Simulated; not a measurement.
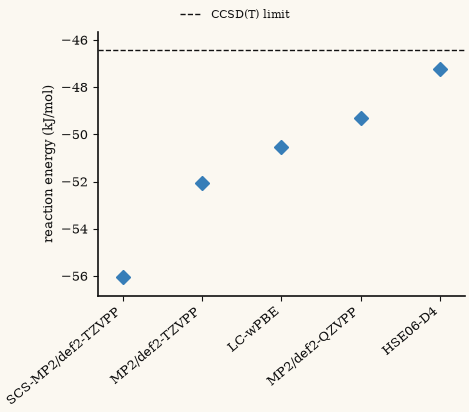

Electronic reaction energy of CH₅FGe ([CH3][GeH2][F]) + H₂O (O) → GeH₃OF ([OH][GeH2][F]) + CH₄ (C) (SMILES in brackets) at several levels (functionals in def2-TZVPP unless a basis is named), isolated molecules at PBE0-D4 triple-zeta geometries, minima by their frequencies, no zero-point or thermal terms. The line is frozen-core CCSD(T) at the basis limit (MP2 extrapolated from triple and quadruple zeta, plus CCSD(T) less MP2 in a smaller set). No dispersion term is added to LC-wPBE. The distance of SCS-MP2/def2-TZVPP, MP2/def2-TZVPP and MP2/def2-QZVPP to the limit includes basis error. The limit lies 4.9 kJ/mol from CCSD(T)/def2-TZVPP, so the line itself is uncertain by a part of that.

**What range do the values span, the line included?**

From −56.1 kJ/mol (SCS-MP2/def2-TZVPP) to −46.4 kJ/mol (CCSD(T) limit).

**Which level comes closest to the line (CCSD(T) limit), and which misses most?**

Closest HSE06-D4 (−47.2 kJ/mol), against −46.4 kJ/mol; farthest SCS-MP2/def2-TZVPP (−56.1 kJ/mol).

Known limits of this run: no scalar relativity up to krypton; outer-core shells are correlated without core-valence functions, which makes the correlated values less sure.
